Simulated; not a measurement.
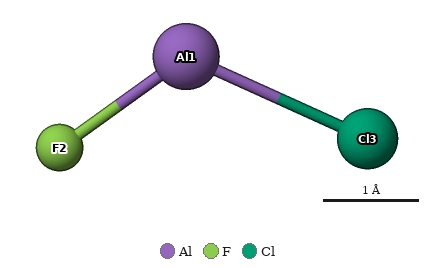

The structure (ball-and-stick view, seen at a tilt; atoms are numbered from 1 in the order of the input). Sticks mark near contacts.

# Run report: AlClF, single-point calculation

AlClF, multiplicity 2, computed with PBE0/def2-SVP, UKS, dispersion D4.

The geometry was optimised with wB97X-V/def2-SVP.

**Input**
```yaml
crystal:
  periodic: [false, false, false]
  atoms:
    - {symbol: Al, position_ang: [0.681139, 0.027585, -0.914240]}
    - {symbol: F, position_ang: [1.388860, -1.287900, -1.652196]}
    - {symbol: Cl, position_ang: [1.054001, 1.938615, -1.717165]}
basis:
  gaussian: {orbitals: def2-SVP}
magnetization: {spin_polarized: true, initial_magnetization: 1}
hamiltonian: {xc: pbe0, dispersion: d4}
```

Launch command:
```bash
dft run job.yaml --threads 1 --pin off --max-ram 3480MiB --events-out events.jsonl --progress --plain --runs-dir runs
```

**Output**
```
Functional definition: PBE0
  name "PBE0"
  parameter a = 0.25
  parameter kappa = 0.804
  parameter beta = 0.06672455060314922
  exchange = (1 - a)*pbe_x(kappa = kappa, mu = beta*pi^2/3) + a*exact_x
  correlation = pbe_c(beta = beta)
445 factors; integrals over basis functions are off by at most 7.7e-4 eV
mean field evaluation 1: about -21818.5763 eV, gradient 2.6e1 eV
mean field evaluation 2: about -21812.7049 eV, gradient 5.0e1 eV
mean field evaluation 4: about -21820.9922 eV, gradient 1.6e0 eV
mean field evaluation 8: about -21821.0649 eV, gradient 8.2e-2 eV
mean field evaluation 16: about -21821.0650 eV, gradient 1.3e-5 eV
mean field -21821.06495359 eV, -801.9093461954 hartree, gradient 1.5e-5 eV, S^2 0.751498; 0 other end points of the search recorded, 0 dependent functions left out
reference -21821.06497936 eV, -801.9093471426 hartree; 20, 19 occupied and 30, 31 virtual orbitals, 445 factors
Total energy: -21821.11361774 eV, -801.9111345701 hartree
```

**Results in brief**

- outcome: converged
- total energy: −801.911135 hartree
- SCF energy: −801.909347 hartree
- dispersion energy: −0.001787 hartree
- basis functions: 50
- ⟨S²⟩: 0.751
- SCF solution under orbital rotations: stable
- hardware: 1 thread of Arm Neoverse V1, 24 GiB of memory available, shared host
- wall time: 1.6 s
- peak memory: 0.11 GiB
